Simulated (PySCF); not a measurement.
**Spin–spin coupling calculation of C$_{4}$H$_{8}$OS$_{2}$**

- system: C$_{4}$H$_{8}$OS$_{2}$
- method: PBE0/6-31G indirect spin-spin coupling, non-relativistic, gas phase (PySCF 2.14.0)

The geometry comes from this level: GFN2-xTB. Figures and captions count atoms from 1; the log counts them from 0 in places.

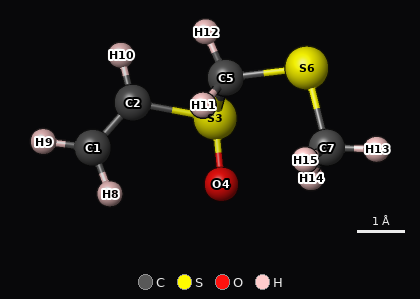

*The input geometry (ball-and-stick view, seen at a tilt; atoms are numbered from 1 in the order of the input).*

Bond lengths as drawn: C–C 1.31 Å, C–H 1.08 to 1.09 Å, C–S 1.80 to 1.88 Å and O–S 1.46 Å.

### Input
```
{"job": {"kind": "j", "xc": "PBE0", "basis": "6-31G"}, "charge": 0, "multiplicity": 1}
C     -2.817422     0.112098     0.433580
C     -2.093276    -0.012510    -0.656815
S     -0.527582    -0.929818    -0.611812
O     -0.356582    -1.365585     0.774514
C      0.497937     0.637507    -0.775709
S      2.232716     0.243841    -1.079061
C      2.701738    -0.350666     0.570780
H     -2.457855    -0.319099     1.355710
H     -3.763392     0.625913     0.463341
H     -2.359414     0.357914    -1.632391
H      0.393109     1.214064     0.140757
H      0.139902     1.189192    -1.638982
H      3.693687    -0.779580     0.478700
H      1.991737    -1.104145     0.895098
H      2.720282     0.488864     1.260378
```

The first line tells a small driver script what to run in PySCF; the rest is the geometry in Å.

Run as:
```bash
OMP_NUM_THREADS=1 python <driver script> task.json out
```

### Log
```
coarse grid: 13640 points
cycle   1  E = -1027.8763327806  dE =  1.257e+00  |g| = 8.853e-01  |ddm| = 4.038e+00
cycle   2  E = -1026.4929385007  dE =  1.383e+00  |g| = 2.624e+00  |ddm| = 6.336e+00
cycle   3  E = -1028.0437903819  dE = -1.551e+00  |g| = 2.187e-01  |ddm| = 5.430e+00
cycle   4  E = -1028.0542774185  dE = -1.049e-02  |g| = 1.255e-01  |ddm| = 5.106e-01
cycle   5  E = -1028.0585740733  dE = -4.297e-03  |g| = 2.149e-02  |ddm| = 1.776e-01
cycle   6  E = -1028.0586877350  dE = -1.137e-04  |g| = 8.243e-03  |ddm| = 3.730e-02
cycle   7  E = -1028.0587058011  dE = -1.807e-05  |g| = 2.367e-03  |ddm| = 1.284e-02
cycle   8  E = -1028.0587073490  dE = -1.548e-06  |g| = 6.367e-04  |ddm| = 4.298e-03
final grid: 122512 points
cycle   9  E = -1027.9769980515  dE = -3.833e-06  |g| = 1.089e-02  |ddm| = 2.858e-02
cycle  10  E = -1027.9769481487  dE =  4.990e-05  |g| = 1.803e-02  |ddm| = 3.762e-02
cycle  11  E = -1027.9770266076  dE = -7.846e-05  |g| = 3.752e-03  |ddm| = 2.885e-02
cycle  12  E = -1027.9770298234  dE = -3.216e-06  |g| = 1.783e-04  |ddm| = 5.129e-03
cycle  13  E = -1027.9770298304  dE = -6.953e-09  |g| = 1.066e-04  |ddm| = 3.784e-04
cycle  14  E = -1027.9770298334  dE = -3.001e-09  |g| = 2.296e-05  |ddm| = 1.383e-04
cycle  15  E = -1027.9770298335  dE = -1.319e-10  |g| = 9.468e-06  |ddm| = 4.159e-05
```

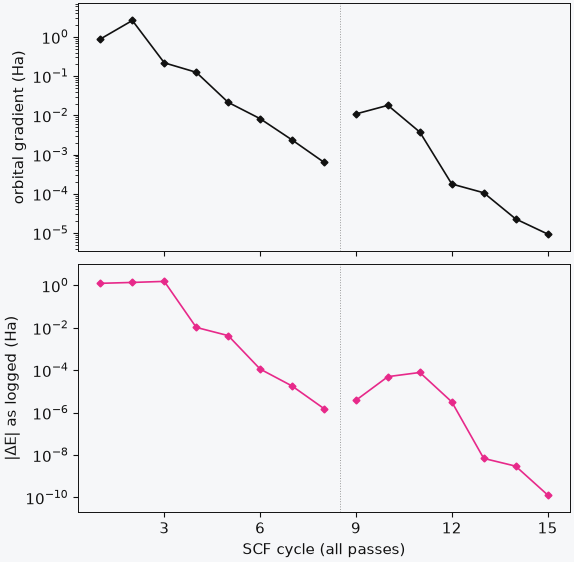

*Convergence of the self-consistent field: orbital gradient and size of the energy change against the SCF cycle. The dotted line marks the change from a coarse to the final integration grid.*

The first 8 cycles use a coarse grid, the final grid takes over at cycle 9, and the field converges after 15 cycles in all.

```
converged SCF energy = -1027.9770298335

Indirect spin-spin couplings (Hz)
  i      j    bonds     total        FC       PSO       DSO        SD
  0 C    1 C    1     87.287    94.999    -7.904     0.191         -
  0 C    2 S    2      1.777     1.976    -0.196    -0.003         -
  0 C    3 O    3     -0.864    -1.063     0.215    -0.015         -
  0 C    4 C    3      6.959     6.907     0.067    -0.014         -
  0 C    7 H    1    168.140   167.244     0.068     0.828         -
  0 C    8 H    1    172.370   171.562     0.082     0.727         -
  0 C    9 H    2     -6.556    -4.764    -1.265    -0.528         -
  0 C   10 H    4     -0.240    -0.360     0.007     0.113         -
  1 C    2 S    1    -20.110   -19.233    -0.937     0.060         -
  1 C    3 O    2     -6.054    -6.807     0.737     0.016         -
  1 C    4 C    2     -3.223    -3.242    -0.059     0.078         -
  1 C    5 S    3      0.798     0.912    -0.099    -0.014         -
  1 C    6 C    4     -0.166    -0.130     0.013    -0.049         -
  1 C    7 H    2    -13.550   -11.588    -1.643    -0.319         -
  1 C    8 H    2     -4.092    -2.285    -1.341    -0.465         -
  1 C    9 H    1    179.512   178.522    -0.090     1.081         -
  1 C   10 H    3      1.275     1.067    -0.006     0.213         -
  1 C   11 H    3      1.151     0.874    -0.059     0.337         -
  1 C   14 H    5     -0.162    -0.053     0.037    -0.146         -
  2 S    4 C    1    -17.439   -17.351    -0.150     0.062         -
  2 S    6 C    3     -0.364    -0.380     0.012     0.004         -
  2 S    7 H    3      1.000     1.107    -0.126     0.020         -
  2 S    8 H    3      1.828     2.027    -0.090    -0.109         -
  2 S    9 H    2      6.877     7.164    -0.276    -0.010         -
  2 S   10 H    2      0.144     0.197    -0.077     0.024         -
  2 S   11 H    2      2.172     2.172    -0.027     0.027         -
  2 S   13 H    4      0.736     0.658    -0.004     0.082         -
  2 S   14 H    4      0.589     0.597     0.029    -0.037         -
  3 O    4 C    2     -7.574    -7.222    -0.354     0.002         -
  3 O    6 C    4     -2.066    -2.059     0.024    -0.031         -
  3 O    7 H    4     -0.310    -0.221     0.204    -0.293         -
  3 O    8 H    4     -0.947    -1.129     0.022     0.159         -
  3 O    9 H    3      1.811     1.067     0.414     0.330         -
  3 O   10 H    3     -0.273     0.013    -0.188    -0.098         -
  3 O   11 H    3      0.492     0.088     0.107     0.297         -
  3 O   13 H    5      0.290     0.460     0.224    -0.394         -
  4 C    5 S    1    -13.988   -13.716    -0.322     0.051         -
  4 C    6 C    2     -0.934    -0.986     0.024     0.028         -
  4 C    7 H    4     -3.487    -3.473     0.035    -0.049         -
  4 C    8 H    4     -3.687    -3.593     0.080    -0.173         -
  4 C    9 H    3      1.556     1.412     0.016     0.127         -
  4 C   10 H    1    172.067   170.543     0.298     1.227         -
  4 C   11 H    1    160.049   158.439     0.422     1.188         -
  4 C   12 H    3      9.094     9.411     0.087    -0.405         -
  4 C   13 H    3      3.421     3.246    -0.059     0.234         -
  4 C   14 H    3      0.735     0.628     0.010     0.097         -
  5 S    6 C    1     -8.959   -10.570     1.574     0.038         -
  5 S    8 H    5      0.205     0.241     0.027    -0.063         -
  5 S    9 H    4     -0.176    -0.121    -0.011    -0.045         -
  5 S   10 H    2     -0.095    -0.049    -0.032    -0.015         -
  5 S   11 H    2      5.098     5.003     0.101    -0.007         -
  5 S   12 H    2      5.967     5.443     0.554    -0.031         -
  5 S   13 H    2     -0.091    -0.140     0.068    -0.019         -
  5 S   14 H    2      0.115     0.063     0.088    -0.036         -
  6 C    9 H    5     -0.156    -0.004     0.082    -0.234         -
  6 C   10 H    3      4.255     3.995     0.050     0.211         -
  6 C   11 H    3      7.576     7.872     0.138    -0.434         -
  6 C   12 H    1    148.290   146.689     0.787     0.814         -
  6 C   13 H    1    157.940   156.451     0.582     0.907         -
  6 C   14 H    1    149.747   148.119     0.783     0.844         -
  7 H    8 H    2    -10.340    -8.611     1.421    -3.150         -
  7 H    9 H    3     15.478    18.021     0.495    -3.039         -
  7 H   10 H    5      0.605     0.172    -0.241     0.674         -
  7 H   11 H    5     -0.500     0.124     0.270    -0.894         -
  7 H   12 H    7     -0.470    -0.024     0.175    -0.621         -
  8 H    9 H    3     10.826    11.720    -0.112    -0.781         -
  8 H   12 H    7     -0.574    -0.013     0.256    -0.817         -
  8 H   13 H    7     -0.509    -0.027     0.201    -0.683         -
  8 H   14 H    7     -0.337    -0.005     0.163    -0.494         -
  9 H   10 H    4     -0.367    -0.157     0.230    -0.440         -
  9 H   11 H    4      1.399     0.129    -0.464     1.734         -
  9 H   12 H    6     -0.726    -0.009     0.303    -1.019         -
  9 H   13 H    6     -0.762    -0.029     0.269    -1.003         -
  9 H   14 H    6     -0.553    -0.001     0.258    -0.810         -
 10 H   11 H    2    -17.957   -17.247     0.841    -1.551         -
 10 H   12 H    4     -1.532    -0.617     0.416    -1.331         -
 10 H   13 H    4      0.356    -0.165    -0.243     0.764         -
 10 H   14 H    4      1.492     0.321    -0.549     1.720         -
 11 H   13 H    4     -1.811    -0.721     0.409    -1.499         -
 11 H   14 H    4     -1.512    -0.644     0.337    -1.206         -
 12 H   13 H    2    -19.913   -18.723     0.966    -2.156         -
 12 H   14 H    2    -18.970   -17.644     1.029    -2.355         -
 13 H   14 H    2    -16.029   -14.905     0.947    -2.071         -
```

### Summary

| quantity | value |
| --- | --- |
| outcome | converged |
| total energy | −1027.977030 hartree |
| HOMO | −6.32 eV |
| LUMO | −0.50 eV |
| dipole moment | 3.04 D |
| hardware | 1 CPU thread, shared host |
| wall time | 14 s |
| peak memory | 0.59 GiB |

Settings chosen away from the usual ones: PBE0/6-31G.

Hardware: one thread of Intel Xeon Platinum 8259CL. The machine was shared with other jobs.
